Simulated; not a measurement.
## Simulated STM of 1T-ZrSSe, 2 layers, AB

Wanted: filled- and empty-state images of 1T-ZrSSe, 2 layers, AB.

Method: plane-wave DFT, r2SCAN-D4, built-in PAW, in the first sound run; inputs show where later runs differ.

### Step 1. Set-up

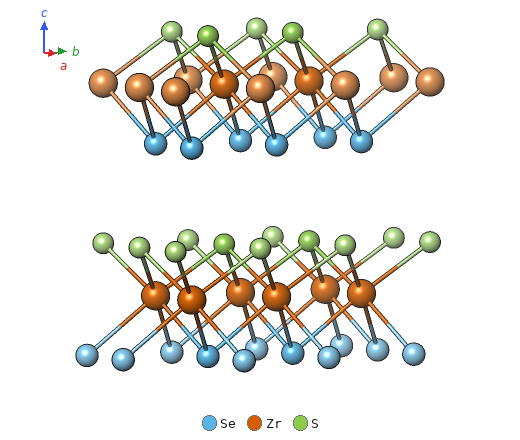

The starting structure, seen from the side, with the c axis up (selenium blue, zirconium orange, sulfur green). 1×2×1 cells are drawn. Some periodic images of atoms are drawn too.

The cell holds 6 atoms: 2 Se, 2 Zr and 2 S. Its edges and angles: a = 3.740 Å, b = 3.740 Å, c = 26.655 Å, α = 90.0°, β = 90.0°, γ = 120.0°. Vacuum lies along c.

### Step 2. Relaxation

The structure is relaxed first, because levels and dipoles at a surface follow the positions of the outer atoms.

input.yaml

```yaml
crystal:
  lattice:
    - [3.74, 0.0, 0.0]
    - [-1.87, 3.2389350102, 0.0]
    - [0.0, 0.0, 26.6545155593]
  atoms:
    - { symbol: Se, position: [0.6666666667, 0.3333333333, 0.3188953099] }
    - { symbol: Zr, position: [0.0, 0.0, 0.3854761756] }
    - { symbol: S, position: [0.3333333333, 0.6666666667, 0.4427864297] }
    - { symbol: Se, position: [0.0, 0.0, 0.5572135703] }
    - { symbol: Zr, position: [0.3333333333, 0.6666666667, 0.623794436] }
    - { symbol: S, position: [0.6666666667, 0.3333333333, 0.6811046901] }
kpoints:
  mp_grid: { grid: [9, 9, 1] }
hamiltonian:
  xc: r2scan
  dispersion: d4
scf:
  occupations: { method: fermi_dirac, width: 0.05 }
  convergence: { dr2_threshold: 1.0e-08 }
efield:
  axis: 3
  dipole_correction: true
  ramp_position: 0.97
  ramp_width: 0.06
relax:
  f_tol: 0.015
  max_steps: 90
output:
  write_potential: true
  write_density: true
  volumetric_format: npy
```

Run with:

```sh
> dft run input.yaml --threads 4 --pin off --max-ram 6144MiB --backend cpu --events-out ev --progress --plain --runs-dir out
```

Numbers of over 12 decimals in the logs are rounded to 6 here.

What it wrote:

```text
Engine: dft, aarch64-unknown-linux-gnu
Pseudopotentials: kind: paw
Pseudopotential: Se, paw, valence charge 16, recommended cutoff 500 eV (meta_gga), Se.paw
Pseudopotential: Zr, paw, valence charge 12, recommended cutoff 500 eV (meta_gga), Zr.paw
Pseudopotential: S, paw, valence charge 6, recommended cutoff 500 eV (meta_gga), S.paw
Functional definition: r2SCAN
  parameter k0 = 0.174
  parameter k1 = 0.065
  parameter a1 = 4.9479
  exchange = r2scan_x(k0 = k0, k1 = k1, a1 = a1)
  correlation = r2scan_c
Crystal: 6 atoms, lattice volume = 322.883 Å³
Basis set: ecut = 500 eV, 8149 PW (Γ), exchange–correlation on 120×120×800 points (64 copies of the dense FFT grid, shifted against one another)
Bands: 41, of which v1, the nominal top of the filled ones, is band 34 counted from 1 (33 counted from 0)
Symmetry: 6 space group operations
Space group: P3m1 (ITA 156), of the structure as read, at distance tolerance 6.9e-5 Å
k-points: 12 of 81 (time reversal used)
Non-local potential: Se, projectors of the file, l = 0: 2, l = 1: 2, l = 2: 3, l = 3: 1
Non-local potential: Zr, projectors of the file, l = 0: 3, l = 1: 2, l = 2: 2, l = 3: 2
Non-local potential: S, projectors of the file, l = 0: 2, l = 1: 2, l = 2: 2
PAW form: soft (Blöchl's): semilocal exchange-correlation on the pseudo side does not see the compensation charge
PAW frozen core: Se, regenerated for the run's functional (the file was generated under x = pbe(κ = 0.804, μ = 0.219515), c = pbe(β = 0.066725))
PAW frozen core: Zr, regenerated for the run's functional (the file was generated under x = pbe(κ = 0.804, μ = 0.219515), c = pbe(β = 0.066725))
PAW frozen core: S, regenerated for the run's functional (the file was generated under x = pbe(κ = 0.804, μ = 0.219515), c = pbe(β = 0.066725))
PAW one-centre angular grid: Se, 590 points (default); XC on 160 Gauss nodes
PAW one-centre angular grid: Zr, 590 points (default); XC on 160 Gauss nodes
PAW one-centre angular grid: S, 302 points (default); XC on 160 Gauss nodes
Initial density: superposition of atomic densities (neutral atoms: chi_scale 0, normalization atom), corrected by the library's trained network
Initial wavefunctions: pseudopotential atomic-orbital guess
Functional: x = r2scan, c = r2scan; τ floored in thin density (d = 2e-4 eV/Å³)
SCF iter   1: F=—  HF=-21168.030198 eV  |F-HF|=—  |Δ(HF+E_count)|=         —  Δρ=7.01e-3  dr2=5.99e-1  dr2_τ=5.06e-2  ethr=1.77e-3  p=-0.026 e·Å  D=-1.48e-2 V/Å  ΔV_dip=0.39 eV  dr2_dipole=6.30e-2  V_vac-E_F(+/−)=5.76/5.37 eV  ⟨swp⟩=6.6  Hψ=1905  notcnv=0
efield: sawtooth ramp at fractional position 0.9700 (set: `efield.ramp_position`, or a place that a band, a saddle search or an elastic batch's reference lends), width 0.0600; the density the first Hamiltonian is built on has a dipole p = -0.026 e·Å; the dipole correction subtracts the counter field D = -1.48e-2 V/Å, which shifts the + side's vacuum level by +0.39 eV against the − side's; the planar-averaged density in the ramp window peaks in size at 1.9e-5 e/Å³
preconditioner: auto → Resta (q_TF=auto, 2.104 Å⁻¹)  ε∞=3.3  [insulator: Δε(μ)=0.670 eV  Ē_g=7.663 eV  σ=0.050 eV  W_gap=1.00  n_scr=58 (ndim 8)  ℏωp=11.7 eV  f_vac=0.522  D(μ)=0.00/eV (n_scr^D=0)  ε∞_Penn≈3.3  vacuum switching on, ρ_ref=4.3e-3 e/Å³]
SCF iter   2: F=—  HF=-21168.003385 eV  |F-HF|=—  |Δ(HF+E_count)|=   2.68e-2  Δρ=3.50e-3  dr2=1.78e-1  dr2_τ=1.71e-2  ethr=8.81e-4  p=0.045 e·Å  D=2.51e-2 V/Å  ΔV_dip=-0.67 eV  dr2_dipole=8.11e-2  V_vac-E_F(+/−)=5.43/6.10 eV  ⟨swp⟩=3.0  Hψ=784  notcnv=0  defer=14
preconditioner: auto → LDOS  [insulator: Δε(μ)=0.182 eV  Ē_g=7.378 eV  σ=0.050 eV  W_gap=0.68  n_scr=58 (ndim 8)  ℏωp=11.7 eV  f_vac=0.523  D(μ)=0.40/eV (n_scr^D=4)  ε∞_Penn≈3.5  β→1.0]
SCF iter   3: F=—  HF=-21167.989724 eV  |F-HF|=—  |Δ(HF+E_count)|=   1.37e-2  Δρ=1.36e-3  dr2=1.35e-2  dr2_τ=1.05e-3  ethr=2.61e-4  p=-0.008 e·Å  D=-4.61e-3 V/Å  ΔV_dip=0.12 eV  dr2_dipole=1.67e-3  V_vac-E_F(+/−)=5.88/5.76 eV  ⟨swp⟩=2.2  Hψ=656  notcnv=0  defer=14
SCF iter   4: F=—  HF=-21167.989047 eV  |F-HF|=—  |Δ(HF+E_count)|=   6.76e-4  Δρ=8.38e-4  dr2=7.34e-3  dr2_τ=1.89e-4  ethr=1.99e-5  p=0.005 e·Å  D=2.99e-3 V/Å  ΔV_dip=-0.08 eV  dr2_dipole=1.20e-3  V_vac-E_F(+/−)=5.73/5.81 eV  ⟨swp⟩=2.2  Hψ=813  notcnv=0  defer=11
SCF iter   5: F=—  HF=-21167.988329 eV  |F-HF|=—  |Δ(HF+E_count)|=   7.18e-4  Δρ=3.33e-4  dr2=9.52e-4  dr2_τ=1.73e-5  ethr=1.08e-5  p=0.001 e·Å  D=4.37e-4 V/Å  ΔV_dip=-0.01 eV  dr2_dipole=1.95e-4  V_vac-E_F(+/−)=5.78/5.79 eV  ⟨swp⟩=2.0  Hψ=614  notcnv=0  defer=11
SCF iter   6: F=—  HF=-21167.988365 eV  |F-HF|=—  |Δ(HF+E_count)|=   3.53e-5  Δρ=1.41e-4  dr2=3.40e-4  dr2_τ=8.76e-6  ethr=1.40e-6  p=-0.000 e·Å  D=-1.73e-4 V/Å  ΔV_dip=0.00 eV  dr2_dipole=6.73e-5  V_vac-E_F(+/−)=5.80/5.80 eV  ⟨swp⟩=2.0  Hψ=633  notcnv=0  defer=11
SCF iter   7: F=—  HF=-21167.988328 eV  |F-HF|=—  |Δ(HF+E_count)|=   3.63e-5  Δρ=3.84e-5  dr2=2.76e-5  dr2_τ=3.79e-7  ethr=5.01e-7  p=-0.002 e·Å  D=-9.52e-4 V/Å  ΔV_dip=0.03 eV  dr2_dipole=1.30e-5  V_vac-E_F(+/−)=5.81/5.79 eV  ⟨swp⟩=2.0  Hψ=598  notcnv=0  defer=11
SCF iter   8: F=—  HF=-21167.988324 eV  |F-HF|=—  |Δ(HF+E_count)|=   4.18e-6  Δρ=2.30e-5  dr2=7.68e-6  dr2_τ=9.52e-8  ethr=4.06e-8  p=-0.002 e·Å  D=-1.19e-3 V/Å  ΔV_dip=0.03 eV  dr2_dipole=3.03e-6  V_vac-E_F(+/−)=5.82/5.78 eV  ⟨swp⟩=2.2  Hψ=679  notcnv=0  defer=11
SCF iter   9: F=—  HF=-21167.988262 eV  |F-HF|=—  |Δ(HF+E_count)|=   6.21e-5  Δρ=8.77e-6  dr2=1.10e-6  dr2_τ=3.14e-8  ethr=1.13e-8  p=-0.002 e·Å  D=-1.38e-3 V/Å  ΔV_dip=0.04 eV  dr2_dipole=1.15e-7  V_vac-E_F(+/−)=5.82/5.78 eV  ⟨swp⟩=2.0  Hψ=623  notcnv=0  defer=11
SCF iter  10: F=—  HF=-21167.988262 eV  |F-HF|=—  |Δ(HF+E_count)|=   1.78e-7  Δρ=3.25e-6  dr2=5.12e-8  dr2_τ=1.59e-9  ethr=1.62e-9  p=-0.003 e·Å  D=-1.44e-3 V/Å  ΔV_dip=0.04 eV  dr2_dipole=3.64e-10  V_vac-E_F(+/−)=5.82/5.78 eV  ⟨swp⟩=2.0  Hψ=642  notcnv=0  defer=11
SCF iter  11: F=-21167.988262 eV  HF=-21167.988262 eV  |F-HF|=3.29e-9  |Δ(HF+E_count)|=   2.06e-9  Δρ=1.14e-6  dr2=6.52e-9  dr2_τ=2.58e-10  ethr=1.47e-11  p=-0.003 e·Å  D=-1.44e-3 V/Å  ΔV_dip=0.04 eV  dr2_dipole=1.08e-9  V_vac-E_F(+/−)=5.82/5.78 eV  ⟨swp⟩=9.6  Hψ=3255  notcnv=0
SCF 1 converged in 11 iterations: F = -21167.988262 eV  dr2 = 6.52e-9
  greatest PAW one-centre occupation: 1.000 electrons in one spin orbital (limit 2), on the Se atom at site 0 (counted from 0), in its partial waves of l = 2
relax step   1: F+E_penalty+E_count = -21167.98826188 eV  Δ(F+E_penalty+E_count) = +0.000e0 eV  max|allowed force component| = 1.649e0 eV/Å  Δτ_max = 0.0000 Å  (11 SCF iters, accepted)
[...]
preconditioner: auto → Resta (q_TF=auto, 2.104 Å⁻¹)  ε∞=3.2  [insulator: Δε(μ)=0.950 eV  Ē_g=7.806 eV  σ=0.050 eV  W_gap=1.00  n_scr=58 (ndim 8)  ℏωp=11.7 eV  f_vac=0.537  D(μ)=0.00/eV (n_scr^D=0)  ε∞_Penn≈3.2  vacuum switching on, ρ_ref=4.4e-3 e/Å³]
SCF iter   2: F=—  HF=-21168.479552 eV  |F-HF|=—  |Δ(HF+E_count)|=   3.30e-3  Δρ=2.26e-4  dr2=1.18e-4  dr2_τ=6.76e-6  ethr=5.40e-7  p=0.012 e·Å  D=6.79e-3 V/Å  ΔV_dip=-0.18 eV  dr2_dipole=6.08e-6  V_vac-E_F(+/−)=5.63/5.81 eV  ⟨swp⟩=2.3  Hψ=1000  notcnv=0  defer=11
SCF iter   3: F=—  HF=-21168.479581 eV  |F-HF|=—  |Δ(HF+E_count)|=   2.83e-5  Δρ=9.94e-5  dr2=3.94e-5  dr2_τ=1.90e-6  ethr=1.73e-7  p=0.013 e·Å  D=7.34e-3 V/Å  ΔV_dip=-0.20 eV  dr2_dipole=9.88e-6  V_vac-E_F(+/−)=5.62/5.82 eV  ⟨swp⟩=2.2  Hψ=660  notcnv=0  defer=11
SCF iter   4: F=—  HF=-21168.479592 eV  |F-HF|=—  |Δ(HF+E_count)|=   1.18e-5  Δρ=2.50e-5  dr2=9.15e-6  dr2_τ=2.31e-7  ethr=5.79e-8  p=0.012 e·Å  D=6.90e-3 V/Å  ΔV_dip=-0.18 eV  dr2_dipole=8.15e-7  V_vac-E_F(+/−)=5.63/5.81 eV  ⟨swp⟩=2.0  Hψ=698  notcnv=0  defer=11
SCF iter   5: F=—  HF=-21168.479525 eV  |F-HF|=—  |Δ(HF+E_count)|=   6.72e-5  Δρ=1.09e-5  dr2=1.08e-6  dr2_τ=3.06e-8  ethr=1.35e-8  p=0.012 e·Å  D=6.98e-3 V/Å  ΔV_dip=-0.19 eV  dr2_dipole=5.36e-10  V_vac-E_F(+/−)=5.63/5.81 eV  ⟨swp⟩=2.2  Hψ=615  notcnv=0  defer=11
SCF iter   6: F=—  HF=-21168.479525 eV  |F-HF|=—  |Δ(HF+E_count)|=   8.61e-8  Δρ=4.69e-6  dr2=1.07e-7  dr2_τ=5.78e-9  ethr=1.59e-9  p=0.012 e·Å  D=6.99e-3 V/Å  ΔV_dip=-0.19 eV  dr2_dipole=1.61e-9  V_vac-E_F(+/−)=5.63/5.81 eV  ⟨swp⟩=2.2  Hψ=651  notcnv=0  defer=11
SCF iter   7: F=—  HF=-21168.479525 eV  |F-HF|=—  |Δ(HF+E_count)|=   4.80e-8  Δρ=2.02e-6  dr2=2.63e-8  dr2_τ=1.93e-9  ethr=1.57e-10  p=0.012 e·Å  D=6.99e-3 V/Å  ΔV_dip=-0.19 eV  dr2_dipole=1.92e-10  V_vac-E_F(+/−)=5.63/5.81 eV  ⟨swp⟩=2.2  Hψ=669  notcnv=0  defer=11
SCF iter   8: F=-21168.479525 eV  HF=-21168.479525 eV  |F-HF|=2.53e-9  |Δ(HF+E_count)|=   8.70e-9  Δρ=4.10e-7  dr2=1.05e-9  dr2_τ=6.19e-11  ethr=1.47e-11  p=0.012 e·Å  D=6.99e-3 V/Å  ΔV_dip=-0.19 eV  dr2_dipole=3.40e-12  V_vac-E_F(+/−)=5.63/5.81 eV  ⟨swp⟩=9.0  Hψ=3184  notcnv=0
SCF 4 converged in 8 iterations: F = -21168.479525 eV  dr2 = 1.05e-9
relax step   4: F+E_penalty+E_count = -21168.47952534 eV  Δ(F+E_penalty+E_count) = -1.548e-4 eV  max|allowed force component| = 1.466e-2 eV/Å  Δτ_max = 0.0091 Å  (8 SCF iters, accepted)
NSCF: frozen V_eff on 12 k-points
the band table was solved once a step of the walk had ended and its energy, with any forces and stress, was formed, with the checks that follow a solve (2462 applications of the Hamiltonian). They found nothing against the state; the energy, forces and stress were not computed again (output.eigenvalues in the input reference)
iter 1 solved again at ethr=1.54e-12 eV; its pass at ethr=3.10e-3 eV (dr2=1.05e-9 eV) is discarded
SCF iter   1: F=—  HF=-21168.479525 eV  |F-HF|=—  |Δ(HF+E_count)|=         —  Δρ=4.10e-7  dr2=1.05e-9  dr2_τ=6.19e-11  ethr=1.54e-12  p=0.012 e·Å  D=6.99e-3 V/Å  ΔV_dip=-0.19 eV  dr2_dipole=3.39e-12  V_vac-E_F(+/−)=5.63/5.81 eV  ⟨swp⟩=2.2  Hψ=2196  notcnv=0
efield: sawtooth ramp at fractional position 0.9700 (kept from the solve that this one continues, or follows in the run), width 0.0600; the density the first Hamiltonian is built on has a dipole p = 0.012 e·Å; the dipole correction subtracts the counter field D = 6.99e-3 V/Å, which shifts the + side's vacuum level by -0.19 eV against the − side's; the planar-averaged density in the ramp window peaks in size at 1.2e-6 e/Å³
preconditioner: auto → Resta (q_TF=auto, 2.104 Å⁻¹)  ε∞=3.2  [insulator: Δε(μ)=0.959 eV  Ē_g=7.806 eV  σ=0.050 eV  W_gap=1.00  n_scr=58 (ndim 8)  ℏωp=11.7 eV  f_vac=0.537  D(μ)=0.00/eV (n_scr^D=0)  ε∞_Penn≈3.2  vacuum switching on, ρ_ref=4.4e-3 e/Å³]
SCF iter   2: F=-21168.479525 eV  HF=-21168.479525 eV  |F-HF|=1.47e-9  |Δ(HF+E_count)|=   1.32e-9  Δρ=2.66e-7  dr2=5.15e-10  dr2_τ=9.49e-12  ethr=1.54e-12  p=0.012 e·Å  D=6.99e-3 V/Å  ΔV_dip=-0.19 eV  dr2_dipole=5.01e-12  V_vac-E_F(+/−)=5.63/5.81 eV  ⟨swp⟩=7.8  Hψ=2623  notcnv=0
SCF 5 converged in 2 iterations: F = -21168.479525 eV  dr2 = 5.15e-10
NSCF: frozen V_eff on 12 k-points
the band table was solved once a step of the walk had ended and its energy, with any forces and stress, was formed, with the checks that follow a solve (2130 applications of the Hamiltonian). They found nothing against the state; the energy, forces and stress were not computed again (output.eigenvalues in the input reference)
WARN: The output density's exchange-correlation potential varies sharply where the density is thin. Do not read a vacuum level from v_tot or v_xc, or from such a field of the output density. On a cell that repeats whose density bears no net charge and no dipole along the vacuum's axis use v_es (v_loc + v_h of the components); under efield.dipole_correction with no amplitude use v_es + v_field, which holds any externa [...]
SCF converged after 2 iterations
Free energy (F): -21168.479525 eV
Harris-Foulkes:  -21168.479525 eV  (|F-HF|=1.47e-9)
Internal energy: -21168.479518 eV  (E = F + TS)
E sigma→0 (E₀):  -21168.479522 eV
Entropy (-TS):   -0.000007 eV (-0.001 meV/atom)
Fermi energy:    0.556573 eV
Dipole field:    D = 0.006989 V/Å  (p = 0.012471 e·Å, saw-weighted, corrected)
Work function:   Φ+ = 5.6258 eV   Φ− = 5.8121 eV
Levels:          The Fermi level and band energies are counted from a zero that moves with the ramp; work functions are not
--- Per-component energies (eV) ---
  E_band       = -1641.256924
  E_kinetic    = 1114.964895
  E_local      = -56437.970091  (includes V_loc(G=0)·N_el)
  E_nonlocal   = -980.630662
  E_hartree    = 27598.739687
  E_xc         = -693.698690
  E_vxc        = -825.120946  (∫ρ·V_xc dr)
  E_paw        = -11008.410060  (= ΣΔE_a)
  E_vpaw       = 245.643325  (= ΣTr[D̂ρ^β])
  E_aug_tail   = -0.000396  (compensation charges beyond the density's cutoff)
  E_vtau       = 44.192040  (kinetic-family band-sum trace: ∫τ·v_τ [+ j·A + Jᵃ·Aᵃ] dr)
  E_efield     = 0.000044  (sawtooth field / dipole correction)
  E_vefield    = 0.188908  (∫n·V_field dr)
  E_ewald      = 19243.092735
  E_disp       = -0.488422  (pairwise vdW)
  E_core_change = -4.078557  (= ΣΔE_core)
  E_smearing   = -0.000007  (= −TS)
  E_closure    = -0.000000  (closes the sum)
  Σ components = -21168.479525   (vs F -21168.479525, Δ=0.00e0)
--- Forces (eV/Å), atoms counted from 1 ---
  atom   1  Se     0.00000000     0.00000000     0.00561277
  atom   2  Zr     0.00000000    -0.00000000    -0.01170140
  atom   3  S      0.00000000    -0.00000000     0.00797162
  atom   4  Se    -0.00000000     0.00000000     0.00492609
  atom   5  Zr     0.00000000    -0.00000000    -0.01467295
  atom   6  S      0.00000000    -0.00000000     0.00784891
  max |Σ_I F_I| component: 1.49e-5 eV/Å
--- Band table (eV; the first three rows and the last of 12) ---
  k-point 0: bands = [... 30 lower, -0.0144, -0.0144, 0.1038, 0.1038, 1.5963, 1.5963, 1.6978, 1.6978, ... 3 higher]
  k-point 1: bands = [... 30 lower, -0.7391, -0.3680, -0.3573, -0.2366, 1.6783, 1.7884, 2.0094, 2.1146, ... 3 higher]
  k-point 2: bands = [... 30 lower, -0.8275, -0.7041, -0.6960, -0.4446, 1.4841, 1.6413, 2.6325, 2.7423, ... 3 higher]
  k-point 11: bands = [... 30 lower, -2.0978, -1.8745, -1.7321, -1.6699, 2.3394, 2.4232, 2.9096, 2.9843, ... 3 higher]
--- Relaxed structure (4 steps of the walk, 4 accepted, 0 SCFs on fresh bases) ---
  F+E_penalty+E_count = -21168.47952534 eV   max|allowed force component| = 1.466e-2 eV/Å
  atoms:
    - { symbol: Se, position: [0.666667, 0.333333, 0.326338] }
    - { symbol: Zr, position: [1.590436779811933e-18, 4.544105085176875e-19, 0.386968] }
    - { symbol: S, position: [0.333333, 0.666667, 0.438780] }
    - { symbol: Se, position: [4.416155940989289e-18, 1.261758840282657e-18, 0.561357] }
    - { symbol: Zr, position: [0.333333, 0.666667, 0.622007] }
    - { symbol: S, position: [0.666667, 0.333333, 0.673821] }
```

The job ended after 3.1 min (4 threads of Arm Neoverse N1, shared host; peak memory 1.4 GiB; 5.2 min of CPU time).

Step by step:

```csv
step,energy less that of the first step (eV),largest force component (eV/Å)
1,0.0000,1.6492
2,-0.4529,0.5350
3,-0.4911,0.0455
4,-0.4913,0.0147
```

The run keeps the 6 symmetry operations that it works with, so distortions that break them were not tested.

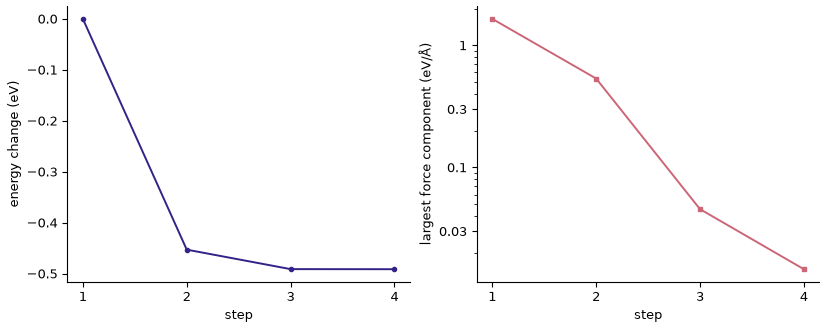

Energy and largest force along the relaxation.

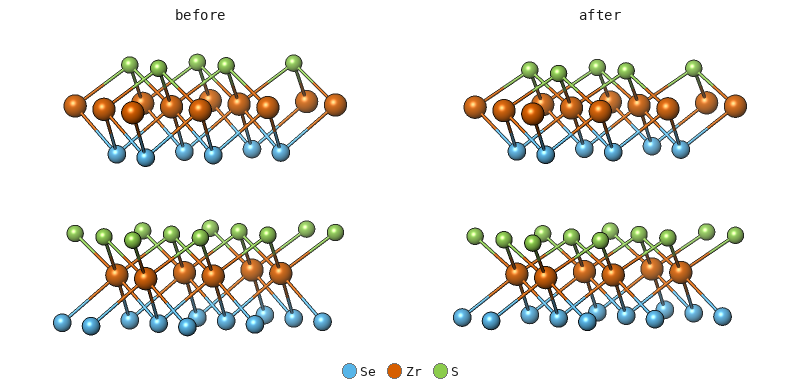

The structure before and after the relaxation, drawn at the same scale.

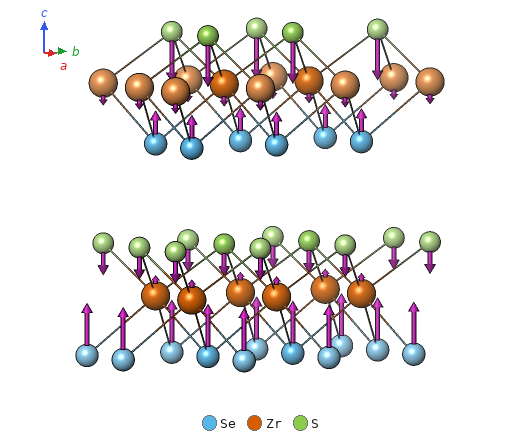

Displacements in the relaxation, exaggerated; the longest in the cell stands for 0.20 Å. 1×2×1 cells are drawn. Some periodic images of atoms are drawn too.

The atoms that moved most (Å):

```csv
atom,dx,dy,dz,length
Se1,0.000,0.000,0.198,0.198
S6,0.000,0.000,-0.194,0.194
Se4,0.000,0.000,0.110,0.110
S3,0.000,0.000,-0.107,0.107
Zr5,0.000,0.000,-0.048,0.048
Zr2,0.000,0.000,0.040,0.040
```

Final coordinates:

```xyz
6
Lattice="3.7400 0.0000 0.0000 -1.8700 3.2389 0.0000 0.0000 0.0000 26.6545" Properties=species:S:1:pos:R:3
Se    1.8700    1.0796    8.6984
Zr    0.0000    0.0000   10.3145
S     0.0000    2.1593   11.6955
Se    0.0000    0.0000   14.9627
Zr    0.0000    2.1593   16.5793
S     1.8700    1.0796   17.9604
```

This step gave:

```
dipole along the normal        : 0.01247 e·Å
step between the vacuum levels : -0.1863 eV
```

The relaxation took 4 steps and lowered the energy by 0.49 eV; the largest force on the free atoms ends at 0.015 eV/Å.

The gap is 0.96 eV.

[end of part 1 of 3]

[Logs are printed without paths, hosts, clocks, repeated set-up lines and the standing remarks that a program may print on its own settings, such as how far it seeks lower states.]

[Hosts, paths, dates, database ids (printed as entryN), source tags and the programs' standing remarks are cut or masked in the printed files.]
